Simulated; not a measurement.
# How the conductance of TiC/MgO/NbN changes with thickness, part 2 of 8

Aim: the conductance of TiC/MgO/NbN junctions as the barrier thickens. The lower electrode is TiC rock salt(111), the upper one NbN rock salt(111); the barrier is MgO rock salt(111) (O and Mg faces). In the first transport cell, after relaxation, the nearest pair of electrode and barrier is C–O at 1.33 Å, along the normal, at the lower face and Nb–Mg at 3.12 Å, at a slant, at the upper one. All share a net of side 3.033 Å, which strains the lower electrode by -0.9 %, the upper one by -3.0 % and the barrier by +0.9 %, against typed lattice constants near PBE's. The first steps treat the bulk electrodes alone.

PBE DFT, plane waves, PAW files (the session's first sound run).

So far. Step 2 (The strained electrode, electrode TiC rock salt(111)): Little changed from the start: no atom moved by 0.005 Å and no cell edge by 0.1 %.

## 4. Relaxation

System of this step: TiC/MgO/NbN. The cell holds 14 atoms: 2 Ti, 2 C, 3 O, 3 Mg, 2 Nb and 2 N. Its edges and angles: a = 3.033 Å, b = 3.033 Å, c = 33.804 Å, α = 90.0°, β = 90.0°, γ = 120.0°. Vacuum lies along c.

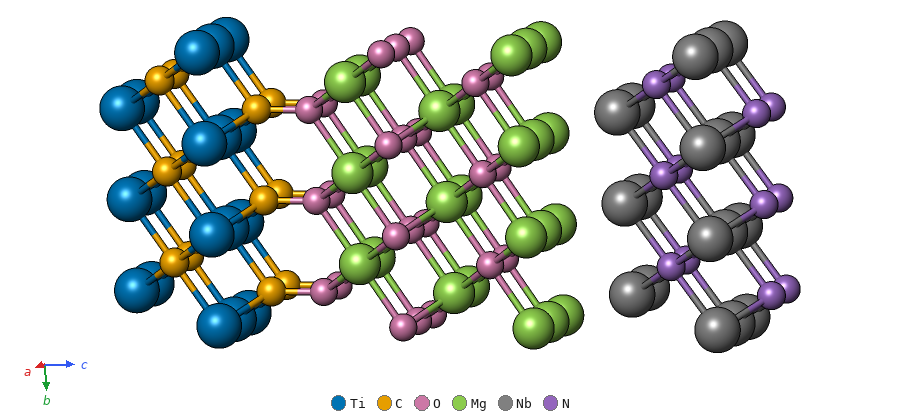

The cell of this step (titanium blue, carbon orange, oxygen pink, magnesium green, niobium grey, nitrogen purple). Bonds to atoms that aren't drawn are left out. 2×3×1 cells are drawn. Some periodic images of atoms are drawn too.

Tunnelling depends exponentially on distance, so the interfaces are relaxed first. A short slab in vacuum serves: only the barrier and the layers next to it are taken over, and later cells can add or drop layers in the barrier's middle. The dipole correction removes the field that unlike faces would set up across the vacuum.

Input file input.yaml:

```yaml
crystal:
  lattice:
    - [3.033, 0.0, 0.0]
    - [-1.5165, 2.6266550497, 0.0]
    - [0.0, 0.0, 33.8042990797]
  atoms:
    - { symbol: Ti, position: [0.33333333, 0.66666667, 0.2366562898] }
    - { symbol: C, position: [0.66666667, 0.33333333, 0.2738759854] }
    - { symbol: Ti, position: [0.0, 0.0, 0.3110956809] }
    - { symbol: C, position: [0.33333333, 0.66666667, 0.3483153765] }
    - { symbol: O, position: [0.33333333, 0.66666667, 0.3918009697] }
    - { symbol: Mg, position: [0.66666667, 0.33333333, 0.4278592799] }
    - { symbol: O, position: [0.0, 0.0, 0.4639175901] }
    - { symbol: Mg, position: [0.33333333, 0.66666667, 0.4999759003] }
    - { symbol: O, position: [0.66666667, 0.33333333, 0.5360342105] }
    - { symbol: Mg, position: [0.0, 0.0, 0.5720925207] }
    - { symbol: Nb, position: [0.33333333, 0.66666667, 0.6477649479] }
    - { symbol: "N", position: [0.66666667, 0.33333333, 0.686291202] }
    - { symbol: Nb, position: [0.0, 0.0, 0.7248174561] }
    - { symbol: "N", position: [0.33333333, 0.66666667, 0.7633437102] }
kpoints:
  mp_grid: { grid: [8, 8, 1] }
scf:
  occupations: { method: fermi_dirac, width: 0.1 }
  max_iter: 150
hamiltonian:
  xc: pbe
efield:
  axis: 3
  dipole_correction: true
relax:
  f_tol: 0.04
  max_steps: 60
output:
  forces: true
```

Launch:

```
dft run input.yaml --threads 4 --pin off --max-ram 12288MiB --backend cpu --events-out ev --progress --plain --runs-dir out
```

Numbers of over 12 decimals in the logs are rounded to 6 here.

The program printed:

```text
[...]
Crystal: 14 atoms, lattice volume = 269.307 Å³
Basis set: ecut = 420 eV, 5225 PW (Γ), exchange–correlation on 48×48×480 points (8 copies of the dense FFT grid, shifted against one another)
Bands: 72, of which v1, the nominal top of the filled ones, is band 58 counted from 1 (57 counted from 0)
Symmetry: 6 space group operations
[...]
k-points: 10 of 64 (time reversal used)
[...]
SCF iter   1: F=—  HF=-22855.055575 eV  |F-HF|=—  |Δ(HF+E_count)|=         —  Δρ=1.87e-2  dr2=1.51e1  ethr=1.77e-3  p=-0.161 e·Å  D=-1.08e-1 V/Å  ΔV_dip=3.65 eV  dr2_dipole=9.74e0  V_vac-E_F(+/−)=7.73/4.09 eV  ⟨swp⟩=8.6  Hψ=3444  notcnv=0  defer=4
efield: sawtooth ramp at fractional position 0.9500 (placed from the atoms, in the widest stretch of the axis that holds none; the zero of the levels goes with the place), width 0.1000; the density the first Hamiltonian is built on has a dipole p = -0.161 e·Å; the dipole correction subtracts the counter field D = -1.08e-1 V/Å, which shifts the + side's vacuum level by +3.65 eV against the − side's; the planar-averaged density in the ramp window peaks in size at 6.1e-5 e/Å³
[...]
SCF iter   2: F=—  HF=-22854.889179 eV  |F-HF|=—  |Δ(HF+E_count)|=   1.66e-1  Δρ=6.24e-3  dr2=2.49e-1  ethr=1.77e-3  p=-0.136 e·Å  D=-9.14e-2 V/Å  ΔV_dip=3.09 eV  dr2_dipole=1.13e-2  V_vac-E_F(+/−)=7.57/4.48 eV  ⟨swp⟩=2.0  Hψ=924  notcnv=0  defer=9
[...]
SCF iter   8: F=-22854.868457 eV  HF=-22854.868471 eV  |F-HF|=1.40e-5  |Δ(HF+E_count)|=   3.01e-6  Δρ=5.66e-5  dr2=1.58e-5  ethr=3.45e-8  p=-0.133 e·Å  D=-8.93e-2 V/Å  ΔV_dip=3.02 eV  dr2_dipole=2.35e-6  V_vac-E_F(+/−)=7.48/4.46 eV  ⟨swp⟩=5.0  Hψ=2479  notcnv=0
WARN: efield: at this solve's end the planar-averaged density reaches 1.41e-5 e/Å³ inside the ramp window [0.9204, 0.0796] (bound 1e-5 e/Å³), and -5.30e-6 e/Å³ on another of its planes; by the running means of the window's planes the mean density over a ramp is at most 1.21e-5 e/Å³, which is held to the bound (the quickstart, § The vacuum guard, A window that rings); the window's nearer edge stands 5.31 Å from this s [...]
SCF 1 converged in 8 iterations: F = -22854.868457 eV  dr2 = 1.58e-5
[...]
relax step   1: F+E_penalty+E_count = -22854.86845722 eV  Δ(F+E_penalty+E_count) = +0.000e0 eV  max|allowed force component| = 4.652e0 eV/Å  Δτ_max = 0.0000 Å  (8 SCF iters, dr2 threshold 4.00e-5 eV, accepted)
[...]
SCF iter   1: F=—  HF=-22856.400807 eV  |F-HF|=—  |Δ(HF+E_count)|=         —  Δρ=1.81e-2  dr2=4.09e0  ethr=3.10e-3  p=-0.133 e·Å  D=-8.93e-2 V/Å  ΔV_dip=3.02 eV  dr2_dipole=1.78e0  V_vac-E_F(+/−)=7.40/4.38 eV  ⟨swp⟩=5.2  Hψ=1829  notcnv=0  defer=7
efield: sawtooth ramp at fractional position 0.9481 (placed anew in the vacuum of the place that an earlier solve handed on: the zero of the levels moves with the ramp), width 0.1000; the density the first Hamiltonian is built on has a dipole p = -0.133 e·Å; the dipole correction subtracts the counter field D = -8.93e-2 V/Å, which shifts the + side's vacuum level by +3.02 eV against the − side's; the planar-averaged density in the ramp window peaks in size at 1.5e-5 e/Å³
[...]
SCF iter   2: F=—  HF=-22856.241701 eV  |F-HF|=—  |Δ(HF+E_count)|=   1.59e-1  Δρ=1.19e-2  dr2=7.92e-1  ethr=3.10e-3  p=-0.049 e·Å  D=-3.27e-2 V/Å  ΔV_dip=1.11 eV  dr2_dipole=4.38e-1  V_vac-E_F(+/−)=5.53/4.43 eV  ⟨swp⟩=3.0  Hψ=1244  notcnv=0  defer=10
[...]
SCF iter   7: F=-22856.141529 eV  HF=-22856.141586 eV  |F-HF|=5.73e-5  |Δ(HF+E_count)|=   3.09e-5  Δρ=7.09e-5  dr2=5.80e-5  ethr=8.62e-8  p=-0.073 e·Å  D=-4.89e-2 V/Å  ΔV_dip=1.65 eV  dr2_dipole=1.09e-5  V_vac-E_F(+/−)=6.17/4.52 eV  ⟨swp⟩=3.5  Hψ=2798  notcnv=0
SCF 2 converged in 7 iterations: F = -22856.141529 eV  dr2 = 5.80e-5
[...]
relax step   2: F+E_penalty+E_count = -22856.14152898 eV  Δ(F+E_penalty+E_count) = -1.273e0 eV  max|allowed force component| = 3.057e0 eV/Å  Δτ_max = 0.1958 Å  (7 SCF iters, dr2 threshold 1.00e-4 eV, accepted)
SCF iter   1: F=—  HF=-22856.608737 eV  |F-HF|=—  |Δ(HF+E_count)|=         —  Δρ=2.17e-2  dr2=2.93e1  ethr=3.10e-3  p=-0.073 e·Å  D=-4.89e-2 V/Å  ΔV_dip=1.65 eV  dr2_dipole=1.47e1  V_vac-E_F(+/−)=6.19/4.54 eV  ⟨swp⟩=6.1  Hψ=2171  notcnv=0  defer=1
efield: sawtooth ramp at fractional position 0.9481 (handed on by an earlier solve), width 0.1000; the density the first Hamiltonian is built on has a dipole p = -0.073 e·Å; the dipole correction subtracts the counter field D = -4.89e-2 V/Å, which shifts the + side's vacuum level by +1.65 eV against the − side's; the planar-averaged density in the ramp window peaks in size at 6.4e-6 e/Å³
[...]
SCF iter   2: F=—  HF=-22856.328702 eV  |F-HF|=—  |Δ(HF+E_count)|=   2.80e-1  Δρ=1.05e-2  dr2=2.78e0  ethr=3.10e-3  p=-0.028 e·Å  D=-1.91e-2 V/Å  ΔV_dip=0.64 eV  dr2_dipole=8.60e-1  V_vac-E_F(+/−)=5.03/4.39 eV  ⟨swp⟩=2.2  Hψ=1212  notcnv=0  defer=10
[...]
SCF iter   8: F=-22856.234896 eV  HF=-22856.234928 eV  |F-HF|=3.18e-5  |Δ(HF+E_count)|=   3.19e-5  Δρ=8.27e-5  dr2=3.82e-5  ethr=8.62e-8  p=-0.049 e·Å  D=-3.31e-2 V/Å  ΔV_dip=1.12 eV  dr2_dipole=1.24e-6  V_vac-E_F(+/−)=5.67/4.55 eV  ⟨swp⟩=3.7  Hψ=2775  notcnv=0
SCF 3 converged in 8 iterations: F = -22856.234896 eV  dr2 = 3.82e-5
relax step   3: F+E_penalty+E_count = -22856.23489648 eV  Δ(F+E_penalty+E_count) = -9.337e-2 eV  max|allowed force component| = 1.169e0 eV/Å  Δτ_max = 0.1947 Å  (8 SCF iters, dr2 threshold 1.00e-4 eV, accepted)
[...]
relax step   4: F+E_penalty+E_count = -22856.29245745 eV  Δ(F+E_penalty+E_count) = -5.756e-2 eV  max|allowed force component| = 8.335e-1 eV/Å  Δτ_max = 0.1026 Å  (7 SCF iters, dr2 threshold 1.00e-4 eV, accepted)
[...]
relax step   5: F+E_penalty+E_count = -22856.35290930 eV  Δ(F+E_penalty+E_count) = -6.045e-2 eV  max|allowed force component| = 1.437e-1 eV/Å  Δτ_max = 0.0843 Å  (7 SCF iters, dr2 threshold 1.00e-4 eV, accepted)
[...]
relax step   6: F+E_penalty+E_count = -22856.35434061 eV  Δ(F+E_penalty+E_count) = -1.431e-3 eV  max|allowed force component| = 6.666e-2 eV/Å  Δτ_max = 0.0131 Å  (9 SCF iters, accepted)
SCF iter   1: F=—  HF=-22856.354429 eV  |F-HF|=—  |Δ(HF+E_count)|=         —  Δρ=2.58e-4  dr2=1.77e-3  ethr=5.17e-6  p=-0.062 e·Å  D=-4.13e-2 V/Å  ΔV_dip=1.40 eV  dr2_dipole=8.27e-4  V_vac-E_F(+/−)=5.95/4.55 eV  ⟨swp⟩=2.0  Hψ=1019  notcnv=0  defer=8
[...]
SCF iter   7: F=-22856.354503 eV  HF=-22856.354503 eV  |F-HF|=2.94e-9  |Δ(HF+E_count)|=   1.79e-8  Δρ=2.49e-6  dr2=3.54e-8  ethr=8.62e-11  p=-0.061 e·Å  D=-4.12e-2 V/Å  ΔV_dip=1.39 eV  dr2_dipole=1.28e-9  V_vac-E_F(+/−)=5.95/4.55 eV  ⟨swp⟩=4.5  Hψ=2093  notcnv=0
SCF 7 converged in 7 iterations: F = -22856.354503 eV  dr2 = 3.54e-8
relax step   7: F+E_penalty+E_count = -22856.35450303 eV  Δ(F+E_penalty+E_count) = -1.624e-4 eV  max|allowed force component| = 3.280e-2 eV/Å  Δτ_max = 0.0019 Å  (7 SCF iters, accepted)
SCF converged after 7 iterations
Free energy (F): -22856.354503 eV
[...]
Internal energy: -22856.093824 eV  (E = F + TS)
E sigma→0 (E₀):  -22856.224164 eV
Entropy (-TS):   -0.260679 eV (-18.620 meV/atom)
Fermi energy:    5.468410 eV
Dipole field:    D = -0.041189 V/Å  (p = -0.061302 e·Å, saw-weighted, corrected)
Work function:   Φ+ = 5.9447 eV   Φ− = 4.5523 eV
Levels:          The Fermi level and band energies are counted from a zero that moves with the ramp; work functions are not
[...]
--- Forces (eV/Å), atoms counted from 1 ---
  atom   1  Ti     0.00000000    -0.00000000    -0.00715851
  atom   2  C      0.00000000     0.00000000     0.01240398
  atom   3  Ti     0.00000000     0.00000000    -0.00878856
  atom   4  C      0.00000000    -0.00000000     0.02215950
  atom   5  O      0.00000000    -0.00000000    -0.03279950
  atom   6  Mg     0.00000000     0.00000000     0.01908793
  atom   7  O      0.00000000    -0.00000000    -0.00428956
  atom   8  Mg     0.00000000    -0.00000000     0.00802195
  atom   9  O      0.00000000     0.00000000    -0.01655542
  atom  10  Mg     0.00000000     0.00000000     0.01149115
  atom  11  Nb     0.00000000    -0.00000000    -0.00512614
  atom  12  N      0.00000000     0.00000000     0.00334153
  atom  13  Nb     0.00000000    -0.00000000     0.00631942
  atom  14  N      0.00000000    -0.00000000    -0.00813517
  max |Σ_I F_I| component: 2.74e-5 eV/Å
--- Relaxed structure (7 steps of the walk, 7 accepted, 0 SCFs on fresh bases) ---
  F+E_penalty+E_count = -22856.35450303 eV   max|allowed force component| = 3.280e-2 eV/Å
  atoms:
    - { symbol: Ti, position: [0.333333, 0.666667, 0.240468] }
    - { symbol: C, position: [0.666667, 0.333333, 0.273815] }
    - { symbol: Ti, position: [-3.897765706516457e-17, -1.58603290118449e-17, 0.309717] }
    - { symbol: C, position: [0.333333, 0.666667, 0.353801] }
    - { symbol: O, position: [0.333333, 0.666667, 0.393169] }
    - { symbol: Mg, position: [0.666667, 0.333333, 0.426237] }
    - { symbol: O, position: [-4.0051923935121586e-17, -1.5860329011843263e-17, 0.461787] }
    - { symbol: Mg, position: [0.333333, 0.666667, 0.499070] }
    - { symbol: O, position: [0.666667, 0.333333, 0.534228] }
    - { symbol: Mg, position: [-3.640437239489941e-17, -1.586032901184322e-17, 0.572515] }
    - { symbol: Nb, position: [0.333333, 0.666667, 0.648861] }
    - { symbol: N, position: [0.666667, 0.333333, 0.686780] }
    - { symbol: Nb, position: [-3.334137311378182e-17, -1.5860329011843207e-17, 0.727383] }
    - { symbol: N, position: [0.333333, 0.666667, 0.756012] }
```

Wall time 34 s (4 threads of Arm Neoverse V1, shared host); peak memory 0.83 GiB; 2.1 min of CPU time.

This run has no spin polarisation, although Ti can carry a moment.

Step by step:

| step | energy less that of the first step (eV) | largest force component (eV/Å) |
| --- | --- | --- |
| 1 | 0.0000 | 4.6522 |
| 2 | -1.2731 | 3.0570 |
| 3 | -1.3664 | 1.1687 |
| 4 | -1.4240 | 0.8335 |
| 5 | -1.4845 | 0.1437 |
| 6 | -1.4859 | 0.0667 |
| 7 | -1.4860 | 0.0328 |

The run keeps the 6 symmetry operations that it works with, so distortions that break them were not tested.

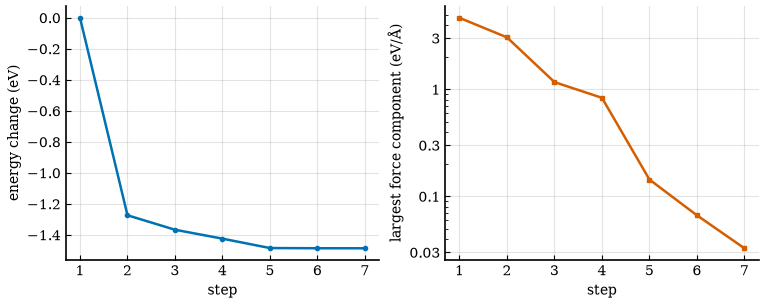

Energy and largest force along the relaxation.

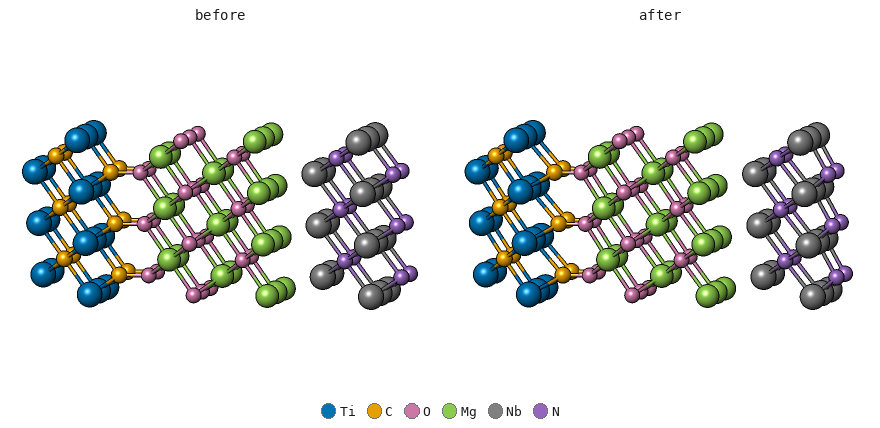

The structure before and after the relaxation, drawn at the same scale. Bonds to atoms that aren't drawn are left out.

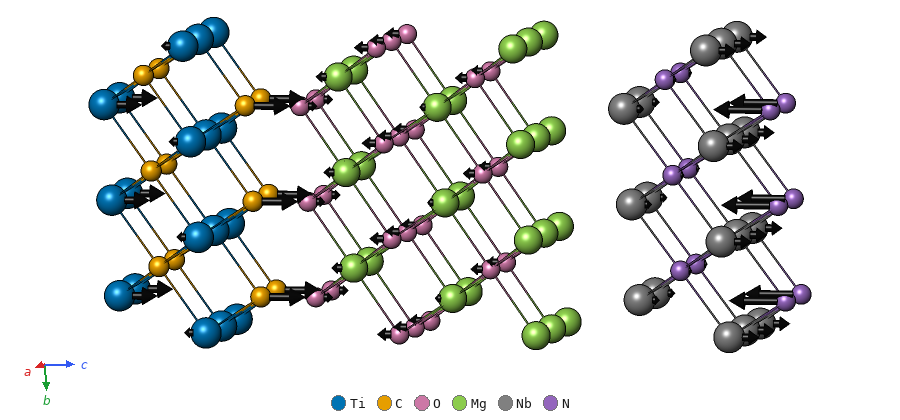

Displacements in the relaxation, exaggerated; the longest in the cell stands for 0.25 Å. Bonds to atoms that aren't drawn are left out. 2×3×1 cells are drawn. Some periodic images of atoms are drawn too.

The atoms that moved most (Å):

| atom | dx | dy | dz | length |
| --- | --- | --- | --- | --- |
| N14 | 0.000 | 0.000 | -0.248 | 0.248 |
| C4 | 0.000 | 0.000 | 0.185 | 0.185 |
| Ti1 | 0.000 | 0.000 | 0.129 | 0.129 |
| Nb13 | 0.000 | 0.000 | 0.087 | 0.087 |
| O7 | 0.000 | 0.000 | -0.072 | 0.072 |
| O9 | 0.000 | 0.000 | -0.061 | 0.061 |
| Mg6 | 0.000 | 0.000 | -0.055 | 0.055 |
| Ti3 | 0.000 | 0.000 | -0.047 | 0.047 |

The relaxed structure:

```cif
data_structure
_symmetry_space_group_name_H-M 'P 1'
_symmetry_Int_Tables_number 1
_cell_length_a 3.0330
_cell_length_b 3.0330
_cell_length_c 33.8043
_cell_angle_alpha 90.000
_cell_angle_beta 90.000
_cell_angle_gamma 120.000
_cell_volume 269.31
loop_
_atom_site_label
_atom_site_type_symbol
_atom_site_fract_x
_atom_site_fract_y
_atom_site_fract_z
_atom_site_occupancy
Ti1 Ti 0.33333 0.66667 0.24047 1
C2 C 0.66667 0.33333 0.27381 1
Ti3 Ti 0.00000 0.00000 0.30972 1
C4 C 0.33333 0.66667 0.35380 1
O5 O 0.33333 0.66667 0.39317 1
Mg6 Mg 0.66667 0.33333 0.42624 1
O7 O 0.00000 0.00000 0.46179 1
Mg8 Mg 0.33333 0.66667 0.49907 1
O9 O 0.66667 0.33333 0.53423 1
Mg10 Mg 0.00000 0.00000 0.57251 1
Nb11 Nb 0.33333 0.66667 0.64886 1
N12 N 0.66667 0.33333 0.68678 1
Nb13 Nb 0.00000 0.00000 0.72738 1
N14 N 0.33333 0.66667 0.75601 1
```

This step gave:

```yaml
free_energy: -22856.3545 eV
fermi_energy: 5.468 eV
```

The largest force component on a free atom ends at 0.033 eV/Å. At one or more of this run's solves the program warned of density in the dipole ramp over its bound, where dipole, forces and levels can be off.

(Part 2 of 8 ends here.)

[Logs are printed without paths, hosts, clocks, repeated set-up lines and the standing remarks that a program may print on its own settings, such as how far it seeks lower states.]

[Hosts, paths, dates, database ids (printed as entryN), source tags and the programs' standing remarks are cut or masked in the printed files.]
